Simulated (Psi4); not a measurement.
## Single-point calculation, with input and output: C$_{4}$H$_{12}$Ge (part 1 of 2)

The run: single-point calculation of C$_{4}$H$_{12}$Ge. Method and program: BP86/def2-SVP, UKS (Psi4 1.11).

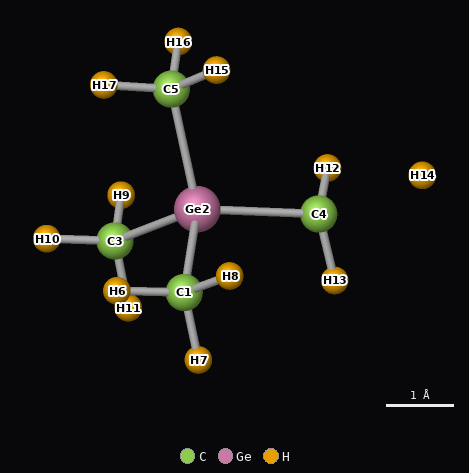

Fig. 1: The structure as given in the input (ball-and-stick view, seen at a tilt; atoms are numbered from 1 in the order of the input). Sticks mark near contacts. Bond lengths as drawn: C–Ge 1.96 Å and C–H 1.09 Å.

Input (input.in)
```
memory 1.6 GB

molecule m {
  0 1
  C      0.900693     0.898362    -1.509204
  Ge     1.268123     0.180262     0.275666
  C      3.168063     0.409272     0.693086
  C      0.815493    -1.724918     0.318826
  C      0.188443     1.138092     1.599796
  H      1.146183     1.961282    -1.554844
  H      1.493863     0.377642    -2.263624
  H     -0.154787     0.779922    -1.762324
  H      3.394583     0.015202     1.685836
  H      3.442053     1.466002     0.673856
  H      3.788623    -0.118268    -0.034074
  H      1.014013    -2.145768     1.306576
  H      1.406703    -2.278078    -0.413754
  H     -1.509500    -2.055290    -0.186490
  H     -0.875887     1.023292     1.384886
  H      0.378253     0.752402     2.603466
  H      0.425863     2.203792     1.592346
  symmetry c1
}

set {
  basis     def2-SVP
  reference uks
  guess_mix true
}

set reference uhf
set stability_analysis follow
set max_attempts 5
energy('scf')
set reference uks
set stability_analysis none
set guess read
set guess_mix false

E = energy('bp86')
```

Machine: 1 thread of Intel Xeon (Granite Rapids), 64 GiB of memory available, shared host.

Command:
```bash
psi4 input.in input.out -n 1
```

Output
```
Psi4 1.11 release

   => Loading Basis Set <=

    Name: DEF2-SVP
    Role: ORBITAL
    Keyword: BASIS

         ---------------------------------------------------------
                                   SCF
                              UHF Reference
                        1 Threads,   1525 MiB Core
         ---------------------------------------------------------

  ==> Geometry <==

    Molecular point group: c1
    Full point group: C1

    Geometry (in Angstrom), charge = 0, multiplicity = 1:

       Center              X                  Y                   Z               Mass
    ------------   -----------------  -----------------  -----------------  -----------------
         C           -0.357915911379     0.719482743101    -1.782779065331    12.000000000000
         GE           0.009514088621     0.001382743101     0.002090934669    73.921177761000
         C            1.909454088621     0.230392743101     0.419510934669    12.000000000000
         C           -0.443115911379    -1.903797256899     0.045250934669    12.000000000000
         C           -1.070165911379     0.959212743101     1.326220934669    12.000000000000
         H           -0.112425911379     1.782402743101    -1.828419065331     1.007825032230
         H            0.235254088621     0.198762743101    -2.537199065331     1.007825032230
         H           -1.413395911379     0.601042743101    -2.035899065331     1.007825032230
         H            2.135974088621    -0.163677256899     1.412260934669     1.007825032230
         H            2.183444088621     1.287122743101     0.400280934669     1.007825032230
         H            2.530014088621    -0.297147256899    -0.307649065331     1.007825032230
         H           -0.244595911379    -2.324647256899     1.033000934669     1.007825032230
         H            0.148094088621    -2.456957256899    -0.687329065331     1.007825032230
         H           -2.768108911379    -2.234169256899    -0.460065065331     1.007825032230
         H           -2.134495911379     0.844412743101     1.111310934669     1.007825032230
         H           -0.880355911379     0.573522743101     2.329890934669     1.007825032230
         H           -0.832745911379     2.024912743101     1.318770934669     1.007825032230

  Running in c1 symmetry.

  Rotational constants: A =      0.09651  B =      0.09267  C =      0.09227 [cm^-1]
  Rotational constants: A =   2893.23849  B =   2778.29053  C =   2766.06713 [MHz]
  Nuclear repulsion =  395.617867039662656

  Charge       = 0
  Multiplicity = 1
  Electrons    = 68
  Nalpha       = 34
  Nbeta        = 34

  ==> Algorithm <==

  SCF Algorithm Type is DF.
  DIIS enabled.
  MOM disabled.
  Fractional occupation disabled.
  Guess Type is SAD.
  Energy threshold   = 1.00e-06
  Density threshold  = 1.00e-06
  Integral threshold = 1.00e-12

  ==> Primary Basis <==

  Basis Set: DEF2-SVP
    Blend: DEF2-SVP
    Number of shells: 72
    Number of basis functions: 148
    Number of Cartesian functions: 155
    Spherical Harmonics?: true
    Max angular momentum: 2

   => Loading Basis Set <=

    Name: (DEF2-SVP AUX)
    Role: JKFIT
    Keyword: DF_BASIS_SCF

  ==> Integral Setup <==

  DFHelper Memory: AOs need 0.135 GiB; user supplied 1.118 GiB.
  SCF_SUBTYPE=INCORE selected. In-core MEM_DF algorithm will be used.
  Using in-core AOs.

  ==> MemDFJK: Density-Fitted J/K Matrices <==

    J tasked:                   Yes
    K tasked:                   Yes
    wK tasked:                   No
    Memory [MiB]:              1144
    Algorithm:                 Core
    Schwarz Cutoff:           1E-12
    Mask sparsity (%):       1.9905
    Fitting Condition:        1E-10

   => Auxiliary Basis Set <=

  Basis Set: (DEF2-SVP AUX)
    Blend: DEF2-UNIVERSAL-JKFIT
    Number of shells: 232
    Number of basis functions: 782
    Number of Cartesian functions: 967
    Spherical Harmonics?: true
    Max angular momentum: 5

  Minimum eigenvalue in the overlap matrix is 3.9774184547E-03.
  Reciprocal condition number of the overlap matrix is 6.8574337683E-04.
    Using symmetric orthogonalization.

  ==> Pre-Iterations <==

  SCF Guess: Superposition of Atomic Densities via on-the-fly atomic UHF (no occupation information).

   -------------------------
    Irrep   Nso     Nmo
   -------------------------
     A        148     148
   -------------------------
    Total     148     148
   -------------------------

  ==> Iterations <==

                           Total Energy        Delta E     RMS |[F,P]|

   @DF-UHF iter SAD: -2228.32617678031693   -2.22833e+03   0.00000e+00
  Mixing beta HOMO/LUMO orbitals (34,35)
   @DF-UHF iter   1: -2232.02373509973813   -3.69756e+00   1.44269e-02 DIIS/ADIIS
   @DF-UHF iter   2: -2232.34017122760588   -3.16436e-01   1.26956e-02 DIIS/ADIIS
   @DF-UHF iter   3: -2232.77080021444363   -4.30629e-01   8.11652e-03 DIIS/ADIIS
   @DF-UHF iter   4: -2233.23656952324336   -4.65769e-01   9.87983e-04 DIIS/ADIIS
   @DF-UHF iter   5: -2233.26416311274534   -2.75936e-02   5.48669e-04 DIIS/ADIIS
   @DF-UHF iter   6: -2233.28202863427441   -1.78655e-02   4.44842e-04 DIIS/ADIIS
   @DF-UHF iter   7: -2233.29726150849274   -1.52329e-02   4.43464e-04 DIIS/ADIIS
   @DF-UHF iter   8: -2233.31389388430216   -1.66324e-02   4.01113e-04 DIIS/ADIIS
   @DF-UHF iter   9: -2233.33182272360227   -1.79288e-02   2.45034e-04 DIIS/ADIIS
   @DF-UHF iter  10: -2233.33422216959070   -2.39945e-03   9.34765e-05 DIIS
   @DF-UHF iter  11: -2233.33456878116658   -3.46612e-04   4.89645e-05 DIIS
   @DF-UHF iter  12: -2233.33477203952589   -2.03258e-04   1.49301e-05 DIIS
   @DF-UHF iter  13: -2233.33478079082124   -8.75130e-06   1.16167e-05 DIIS
   @DF-UHF iter  14: -2233.33478915920841   -8.36839e-06   2.97379e-06 DIIS
   @DF-UHF iter  15: -2233.33478968510235   -5.25894e-07   8.24531e-07 DIIS
  Energy and wave function converged.

    Wavefunction stable under totally symmetric rotations.
    Lowest totally symmetric eigenvalue: 0.162784
    Lowest UHF->UHF stability eigenvalues:
       A 0.162784

    Stability analysis over.

  ==> Post-Iterations <==

   @Spin Contamination Metric:   8.919518532E-01
   @S^2 Expected:                0.000000000E+00
   @S^2 Observed:                8.919518532E-01
   @S   Expected:                0.000000000E+00
   @S   Observed:                0.000000000E+00

    Orbital Energies [Eh]
    ---------------------

    Alpha Occupied:

       1A   -405.168928     2A    -52.096514     3A    -46.197656
       4A    -46.197526     5A    -46.197507     6A    -11.244552
       7A    -11.215283     8A    -11.208046     9A    -11.208024
      10A     -7.155365    11A     -5.133982    12A     -5.133448
      13A     -5.133131    14A     -1.609243    15A     -1.608700
      16A     -1.608693    17A     -1.604897    18A     -1.604175
      19A     -0.963480    20A     -0.912626    21A     -0.909523
      22A     -0.907773    23A     -0.632038    24A     -0.574939
      25A     -0.567388    26A     -0.558042    27A     -0.555074
      28A     -0.546139    29A     -0.536932    30A     -0.534214
      31A     -0.459646    32A     -0.420699    33A     -0.409870
      34A     -0.385966

    Alpha Virtual:

      35A      0.093642    36A      0.159208    37A      0.204370
      38A      0.205154    39A      0.213353    40A      0.231352
      41A      0.233105    42A      0.259523    43A      0.276291
      44A      0.285006    45A      0.297753    46A      0.298859
      47A      0.299532    48A      0.302215    49A      0.309990
      50A      0.333606    51A      0.458512    52A      0.496729
      53A      0.511013    54A      0.570670    55A      0.574164
      56A      0.583247    57A      0.679825    58A      0.701164
      59A      0.703751    60A      0.738253    61A      0.753918
      62A      0.754233    63A      0.761833    64A      0.780099
      65A      0.785689    66A      0.795606    67A      0.802371
      68A      0.821181    69A      0.848846    70A      0.871788
      71A      0.875345    72A      0.883383    73A      0.905025
      74A      0.916557    75A      0.922767    76A      0.942424
      77A      0.954483    78A      0.971644    79A      0.987413
      80A      0.990704    81A      1.045217    82A      1.112132
      83A      1.121778    84A      1.122564    85A      1.143232
      86A      1.192086    87A      1.199470    88A      1.427943
      89A      1.440638    90A      1.456718    91A      1.556323
      92A      1.578214    93A      1.673187    94A      1.679159
      95A      1.682488    96A      1.746041    97A      1.781523
      98A      1.810367    99A      1.815744   100A      1.815943
     101A      1.862129   102A      1.919226   103A      1.946307
     104A      2.006666   105A      2.010028   106A      2.019047
     107A      2.055525   108A      2.063126   109A      2.090264
     110A      2.107154   111A      2.158862   112A      2.167165
     113A      2.188531   114A      2.239905   115A      2.255378
     116A      2.262596   117A      2.262823   118A      2.271019
     119A      2.327570   120A      2.335384   121A      2.457200
     122A      2.516685   123A      2.525479   124A      2.552247
     125A      2.558872   126A      2.711633   127A      2.758188
     128A      2.760133   129A      2.776450   130A      2.793699
     131A      2.794610   132A      2.807206   133A      2.993718
     134A      2.996728   135A      3.007109   136A      3.033897
     137A      3.035648   138A      3.074949   139A      3.142172
     140A      3.142297   141A      3.167934   142A      3.285780
     143A      3.290864   144A      3.306587   145A      3.310507
     146A      3.315127   147A      3.325007   148A      3.329160

    Beta Occupied:

       1A   -405.169103     2A    -52.096452     3A    -46.197598
       4A    -46.197495     5A    -46.197417     6A    -11.220306
       7A    -11.213871     8A    -11.208153     9A    -11.208131
      10A     -7.155528    11A     -5.133895    12A     -5.133419
      13A     -5.133373    14A     -1.608990    15A     -1.608572
      16A     -1.607872    17A     -1.604337    18A     -1.604289
      19A     -0.954425    20A     -0.910468    21A     -0.908078
      22A     -0.843480    23A     -0.627281    24A     -0.567008
      25A     -0.566244    26A     -0.557288    27A     -0.549544
      28A     -0.544256    29A     -0.534333    30A     -0.533358
      31A     -0.478973    32A     -0.419054    33A     -0.410339
      34A     -0.407074

    Beta Virtual:

      35A      0.107900    36A      0.157468    37A      0.204888
      38A      0.214134    39A      0.220332    40A      0.234615
      41A      0.234980    42A      0.255319    43A      0.278950
      44A      0.286612    45A      0.299655    46A      0.301071
      47A      0.303846    48A      0.305187    49A      0.325658
      50A      0.344158    51A      0.460581    52A      0.496998
      53A      0.524004    54A      0.567890    55A      0.574136
      56A      0.591465    57A      0.626039    58A      0.705703
      59A      0.708125    60A      0.713262    61A      0.749392
      62A      0.755403    63A      0.762233    64A      0.780136
      65A      0.788825    66A      0.792061    67A      0.809224
      68A      0.829363    69A      0.858213    70A      0.877623
      71A      0.885186    72A      0.887431    73A      0.909532
      74A      0.921660    75A      0.925280    76A      0.944710
      77A      0.963173    78A      0.984824    79A      0.990453
      80A      0.992250    81A      1.062266    82A      1.123737
      83A      1.124031    84A      1.127035    85A      1.144516
      86A      1.191010    87A      1.199405    88A      1.428293
      89A      1.451352    90A      1.462199    91A      1.560621
      92A      1.572670    93A      1.623611    94A      1.651565
      95A      1.678471    96A      1.692419    97A      1.693166
      98A      1.810405    99A      1.815245   100A      1.815686
     101A      1.818511   102A      1.916055   103A      1.949682
     104A      2.006749   105A      2.010074   106A      2.019656
     107A      2.055986   108A      2.063431   109A      2.090294
     110A      2.118889   111A      2.160212   112A      2.167409
     113A      2.222225   114A      2.253450   115A      2.256193
     116A      2.263615   117A      2.265018   118A      2.272002
     119A      2.331970   120A      2.341469   121A      2.494977
     122A      2.527348   123A      2.548237   124A      2.554536
     125A      2.564478   126A      2.729303   127A      2.758659
     128A      2.763224   129A      2.776874   130A      2.794180
     131A      2.794883   132A      2.808337   133A      2.994198
     134A      2.997373   135A      3.008448   136A      3.034885
     137A      3.036046   138A      3.077849   139A      3.142582
     140A      3.143127   141A      3.177909   142A      3.291308
     143A      3.292224   144A      3.306706   145A      3.314271
     146A      3.315809   147A      3.329031   148A      3.330359

    Final Occupation by Irrep:
              A
    DOCC [    34 ]
    SOCC [     0 ]
    NA   [    34 ]
    NB   [    34 ]

  @DF-UHF Final Energy: -2233.33478968510235

   => Energetics <=

    Nuclear Repulsion Energy =            395.6178670396626558
    One-Electron Energy =               -3895.5956084809249660
    Two-Electron Energy =                1266.6429517561600733
    Total Energy =                      -2233.3347896851023506

  UHF NO Occupations:
  HONO-2 :   32  A 1.9989129
  HONO-1 :   33  A 1.9980193
  HONO-0 :   34  A 1.3413330
  LUNO+0 :   35  A 0.6586670
  LUNO+1 :   36  A 0.0019807
  LUNO+2 :   37  A 0.0010871
  LUNO+3 :   38  A 0.0008897

Computation Completed

Properties will be evaluated at   0.000000,   0.000000,   0.000000 [a0]

Properties computed using the SCF density matrix

 Multipole Moments:

 ------------------------------------------------------------------------------------
     Multipole            Electronic (a.u.)      Nuclear  (a.u.)        Total (a.u.)
 ------------------------------------------------------------------------------------

 L = 1.  Multiply by 2.5417464519 to convert [e a0] to [Debye]
 Dipole X            :          1.5023335           -1.1704113            0.3319222
 Dipole Y            :          0.2678982           -0.1670999            0.1007982
 Dipole Z            :          0.3230952           -0.2549476            0.0681476
 Magnitude           :                                                    0.3535205

 ------------------------------------------------------------------------------------

	total time  =          9 seconds =       0.15 minutes

   => Loading Basis Set <=

    Name: DEF2-SVP
    Role: ORBITAL
    Keyword: BASIS
```

Cost: the Psi4 run behind this (17 atoms in its input) took 25 s of wall time on one thread of Intel Xeon 6975P-C (Granite Rapids). The machine was shared, so the time is rough.
